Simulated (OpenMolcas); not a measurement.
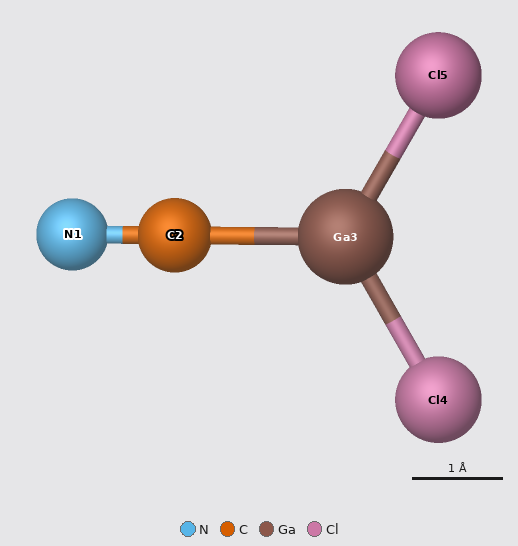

**Figure 1.** The structure as given in the input (ball-and-stick view, seen on its broad side; atoms are numbered from 1 in the order of the input). Sticks mark near contacts. Bond lengths as drawn: Cl–Ga 2.11 Å, C–Ga 1.92 Å and C–N 1.15 Å.

Run report: CCl₂GaN, single-point calculation (part 1 of 2)

System: CCl₂GaN.
Method: HF/ANO-R0, RHF, sfX2C (OpenMolcas 26.06).

The geometry comes from this level: PBE0-D4/def2-TZVP.

### Log
```
--- Start Module: gateway ---

                                              &GATEWAY

                       available to each process: 1.9 GB of memory, 1 thread

++    Symmetry information:
      ---------------------

                    Character Table for C1

                             E
                    a        1  x, y, xy, Rz, z, xz, Ry, yz, Rx, I
--

++    Basis set information:
      ----------------------

      Basis set label: N.ANO-R...2S1P.

      Electronic valence basis set:
      ------------------
      Associated Effective Charge   7.000000 au
      Associated Actual Charge      7.000000 au
      Nuclear Model: Finite nucleus - Gaussian distribution
        Gaussian exponent, Xi/bohr**(-2):  6.28656E+08

      Shell  nPrim  nBasis  Cartesian Spherical Contaminant
         s      13       2        X
         p       8       1        X

      Basis set label: C.ANO-R...2S1P.

      Electronic valence basis set:
      ------------------
      Associated Effective Charge   6.000000 au
      Associated Actual Charge      6.000000 au
      Nuclear Model: Finite nucleus - Gaussian distribution
        Gaussian exponent, Xi/bohr**(-2):  6.80775E+08

      Shell  nPrim  nBasis  Cartesian Spherical Contaminant
         s      12       2        X
         p       7       1        X

      Basis set label: GA.ANO-R...4S3P1D.

      Electronic valence basis set:
      ------------------
      Associated Effective Charge  31.000000 au
      Associated Actual Charge     31.000000 au
      Nuclear Model: Finite nucleus - Gaussian distribution
        Gaussian exponent, Xi/bohr**(-2):  2.62670E+08

      Shell  nPrim  nBasis  Cartesian Spherical Contaminant
         s      20       4        X
         p      15       3        X
         d       9       1                 X

      Basis set label: CL.ANO-R...3S2P.

      Electronic valence basis set:
      ------------------
      Associated Effective Charge  17.000000 au
      Associated Actual Charge     17.000000 au
      Nuclear Model: Finite nucleus - Gaussian distribution
        Gaussian exponent, Xi/bohr**(-2):  3.84638E+08

      Shell  nPrim  nBasis  Cartesian Spherical Contaminant
         s      17       3        X
         p      11       2        X
--

++    Molecular structure info:
      -------------------------

                    ************************************************
                    **** Cartesian Coordinates / bohr, angstrom ****
                    ************************************************

     Center  Label                x              y              z                     x              y              z
        1      N1               1.718895      -2.490848       3.616936              0.909600      -1.318100       1.914000
        2      C2               0.932580      -1.351154       1.937347              0.493500      -0.715000       1.025200
        3      GA3             -0.376811       0.545564      -0.861148             -0.199400       0.288700      -0.455700
        4      CL4             -3.279620      -0.994374      -3.105198             -1.735500      -0.526200      -1.643200
        5      CL5              1.099254       4.151728      -1.666360              0.581700       2.197000      -0.881800

                    ***************************************
                    *    InterNuclear Distances / bohr    *
                    ***************************************

               1 N1            2 C2            3 GA3           4 CL4           5 CL5
    1 N1       0.000000
    2 C2       2.176743        0.000000
    3 GA3      5.802156        3.625413        0.000000
    4 CL4      8.509504        6.580059        3.979129        0.000000
    5 CL5      8.510053        6.579985        3.978889        6.908484        0.000000

                    *******************************************
                    *    InterNuclear Distances / angstrom    *
                    *******************************************

               1 N1            2 C2            3 GA3           4 CL4           5 CL5
    1 N1       0.000000
    2 C2       1.151883        0.000000
    3 GA3      3.070369        1.918486        0.000000
    4 CL4      4.503036        3.482017        2.105664        0.000000
    5 CL5      4.503326        3.481978        2.105537        3.655812        0.000000
--

            Nuclear Potential Energy            473.69274330 au

--- Stop Module: gateway /rc=_RC_ALL_IS_WELL_ ---

--- Start Module: seward ---

                                              &SEWARD

                       available to each process: 1.9 GB of memory, 1 thread

               SEWARD will generate:
                  Multipole Moment integrals up to order  2
                  Kinetic Energy integrals
                  Nuclear Attraction integrals (finite nuclei - Gaussian type)
                  One-Electron Hamiltonian integrals
                  Velocity integrals
                  Relativistic X2C integrals
                  Orbital angular momentum around ( -0.4061   0.5879  -0.9239 )
                  Velocity quadrupole around ( -0.4061   0.5879  -0.9239 )
                  Atomic mean-field integrals
                  Two-Electron Repulsion integrals

                   Integrals are discarded if absolute value <: 1.00E-14
                   Integral cutoff threshold is set to       <: 1.00E-16

            Nuclear Potential Energy            473.69274330 au

      Basis set specifications :
      Symmetry species         a
      Basis functions           46

--- Stop Module: seward /rc=_RC_ALL_IS_WELL_ ---
--- Module seward spent 7 seconds ---

--- Start Module: scf ---

                                                &SCF

                       available to each process: 1.9 GB of memory, 1 thread

++    Input section:
      --------------

      Header of the integral files:

      Cartesian coordinates in angstrom:
      -----------------------------------------------------
      No.  Label        X            Y            Z
      -----------------------------------------------------
       1   N1         0.90960000  -1.31810000   1.91400000
       2   C2         0.49350000  -0.71500000   1.02520000
       3   GA3       -0.19940000   0.28870000  -0.45570000
       4   CL4       -1.73550000  -0.52620000  -1.64320000
       5   CL5        0.58170000   2.19700000  -0.88180000
      -----------------------------------------------------
      Nuclear repulsion energy =  473.69274330
--

++    Orbital specifications:
      -----------------------

      Symmetry species               1
                                     a
      Frozen orbitals                0
      Occupied orbitals             39
      Secondary orbitals             7
      Deleted orbitals               0
      Total number of orbitals      46
      Number of basis functions     46
--

      Molecular charge                           0.000

++    Optimization specifications:
      ----------------------------

      SCF Algorithm: Conventional
      Minimized density differences are used
      Number of density matrices in core                 5
      Maximum number of NDDO SCF iterations            400
      Maximum number of HF SCF iterations              400
      Threshold for SCF energy change             1.00E-09
      Threshold for density matrix                1.00E-04
      Threshold for Fock matrix                   1.50E-04
      Threshold for linear dependence             1.00E-09
      Threshold at which DIIS is turned on        1.50E-01
      Maximum depth in the DIIS procedure                5
      Maximum depth in the BFGS Hessian update          30
      Threshold at which QNR/C2DIIS is turned on  7.50E-02
      Threshold for Norm(delta) (QNR/C2DIIS)      1.00E-03
      All orbitals punched on: SCFORB
--

      Input vectors read from INPORB
      Orbital file label: *Guess orbitals

++ Convergence information
                                   SCF        iterations: Energy and convergence statistics

Iter     Tot. SCF        One-elec.       Two-elec.     Energy      Max Dij or  Max Fij      DNorm      TNorm      AccCon     Time
         Energy          Energy          Energy        Change      Delta Norm                                                in Sec.

 The total and one-electron energies are shifted by a value of      2000. a.u.

   1  -955.969635670 -3047.029337190  1617.366958220   0.00E+00    5.70E-01*   3.98E-01*    1.24E+01   3.03E+02   None         0.
   2  -956.097720596 -3053.892419400  1624.101955503  -1.28E-01*   1.36E-01*   1.24E-01*    2.59E+00   3.04E+02   EDIIS        0.
   3  -956.303899467 -3050.839097395  1620.842454628  -2.06E-01*   2.43E-02*   3.46E-02*    7.58E-01   3.04E+02   c2DIIS       0.
   4  -956.321797449 -3051.603580512  1621.589039763  -1.79E-02*   1.05E-02*   5.19E-03*    1.35E-01   3.04E+02   QNRc2DIIS    0.
   5  -956.321995399 -3051.606729090  1621.591990391  -1.98E-04*   8.76E-03*   2.73E-03*    2.62E-02   3.04E+02   QNRc2DIIS    0.
   6  -956.322040698 -3051.671726059  1621.656942061  -4.53E-05*   1.97E-03*   1.01E-03*    5.35E-03   3.04E+02   QNRc2DIIS    0.
   7  -956.322048616 -3051.655285255  1621.640493339  -7.92E-06*   6.53E-04    1.14E-04     2.08E-03   3.04E+02   QNRc2DIIS    0.
   8  -956.322049055 -3051.655696628  1621.640904272  -4.39E-07*   3.23E-04    5.13E-05     1.13E-03   3.04E+02   QNRc2DIIS    0.
   9  -956.322049128 -3051.655972585  1621.641180157  -7.25E-08*   1.04E-04    1.88E-05     5.55E-04   3.04E+02   QNRc2DIIS    0.
  10  -956.322049135 -3051.655881480  1621.641089045  -7.31E-09*   2.14E-05    4.63E-06     1.62E-04   3.04E+02   QNRc2DIIS    0.
  11  -956.322049136 -3051.655825594  1621.641033157  -4.22E-10    2.76E-06    1.13E-06     3.80E-05   3.04E+02   QNRc2DIIS    0.

       Convergence after  11 Iterations
--

 *****************************************************************************************************************************
 *                                             SCF/KS-DFT Program, Final results                                             *
 *                                                       Final Results                                                       *
 *****************************************************************************************************************************

::    Total SCF energy                              -2956.3220491357
      One-electron energy                           -5051.6558255935
      Two-electron energy                            1621.6410331574
      Nuclear repulsion energy                        473.6927433005
      Kinetic energy (interpolated)                  3084.2202016452
      Virial theorem                                    0.9585314458
      Total spin, S(S+1)                                0.0000000000
      Total spin, S                                     0.0000000000
      Max non-diagonal density matrix element           0.0000032335
      Max non-diagonal Fock matrix element              0.0000002624

      No orbitals printed

++    Molecular charges:
      ------------------

      Mulliken charges per centre
      ---------------------------

                N1      C2      GA3     CL4     CL5
      Total    7.0416  6.3277 30.1351 17.2478 17.2478

      N-E     -0.0416 -0.3277  0.8649 -0.2478 -0.2478

      Total electronic charge=   78.000000

      Total            charge=   -0.000000
--

++    Static properties:
      ------------------

      LoProp Charges per center

                   N1       C2       GA3      CL4      CL5
      Nuclear      7.0000   6.0000  31.0000  17.0000  17.0000
      Electronic  -6.9638  -6.2939 -30.4841 -17.1291 -17.1291

      Total        0.0362  -0.2939   0.5159  -0.1291  -0.1291
--

++    Natural Bond Order analysis
      ---------------------------
      Based on LoProp computed density
      -------------------------------------------------------------------------------------
      Atom A       Atom B       Bond Order
      -------------------------------------------------------------------------------------
      NBO located      0.995 non-bonded electrons on atom N1
      NBO located      0.993 non-bonded electrons on atom C2
      NBO located      0.988 non-bonded electrons on atom C2
      NBO located      1.004 non-bonded electrons on atom GA3
      NBO located      0.996 non-bonded electrons on atom GA3
      NBO located      1.001 non-bonded electrons on atom GA3
      NBO located      0.999 non-bonded electrons on atom GA3
      NBO located      0.998 non-bonded electrons on atom GA3
      NBO located      0.998 non-bonded electrons on atom GA3
      NBO located      0.998 non-bonded electrons on atom GA3
      NBO located      0.998 non-bonded electrons on atom GA3
      NBO located      0.999 non-bonded electrons on atom GA3
      NBO located      1.000 non-bonded electrons on atom GA3
      NBO located      1.000 non-bonded electrons on atom GA3
      NBO located      1.000 non-bonded electrons on atom GA3
      NBO located      1.000 non-bonded electrons on atom GA3
      NBO located      1.000 non-bonded electrons on atom GA3
      NBO located      1.017 non-bonded electrons on atom CL4
      NBO located      0.998 non-bonded electrons on atom CL4
      NBO located      1.000 non-bonded electrons on atom CL4
      NBO located      1.000 non-bonded electrons on atom CL4
      NBO located      1.000 non-bonded electrons on atom CL4
      NBO located      1.000 non-bonded electrons on atom CL4
      NBO located      0.982 non-bonded electrons on atom CL5
      NBO located      0.998 non-bonded electrons on atom CL5
      NBO located      1.000 non-bonded electrons on atom CL5
      NBO located      1.000 non-bonded electrons on atom CL5
      NBO located      1.000 non-bonded electrons on atom CL5
      NBO located      1.000 non-bonded electrons on atom CL5
      The remaining   11.646 electrons are to be considered as diffuse
--

++    Molecular properties:
      ---------------------

      Charge (e):
                      =   -0.0000
      Dipole Moment (debye):
      Origin of the operator (angstrom)=   -0.2149    0.3111   -0.4889
                   X= -3.6795E-01               Y=  5.3360E-01               Z= -7.8638E-01           Total=  1.0191E+00
      Quadrupole Moment (debye*angstrom):
      Origin of the operator (angstrom)=   -0.2149    0.3111   -0.4889
                  XX= -5.4692E+01              XY= -1.4294E+00              XZ= -5.2274E+00              YY= -5.8134E+01
                  YZ=  4.5057E+00              ZZ= -5.8293E+01
      In traceless form (debye*angstrom)
                  XX=  3.5215E+00              XY= -2.1441E+00              XZ= -7.8411E+00              YY= -1.6417E+00
                  YZ=  6.7585E+00              ZZ= -1.8798E+00
--

--- Stop Module: scf /rc=_RC_ALL_IS_WELL_ ---
--- Module scf spent 1 second ---

--- Start Module: localisation ---

                                           &LOCALISATION

                       available to each process: 1.9 GB of memory, 1 thread
```

The OpenMolcas run behind this (5 atoms in its input) took 9.6 s (wall time) on one thread of Intel Xeon Platinum 8259CL (Skylake/Cascade Lake). The command was `pymolcas step1.inp > step1.log`. The host was shared, so the time is rough.
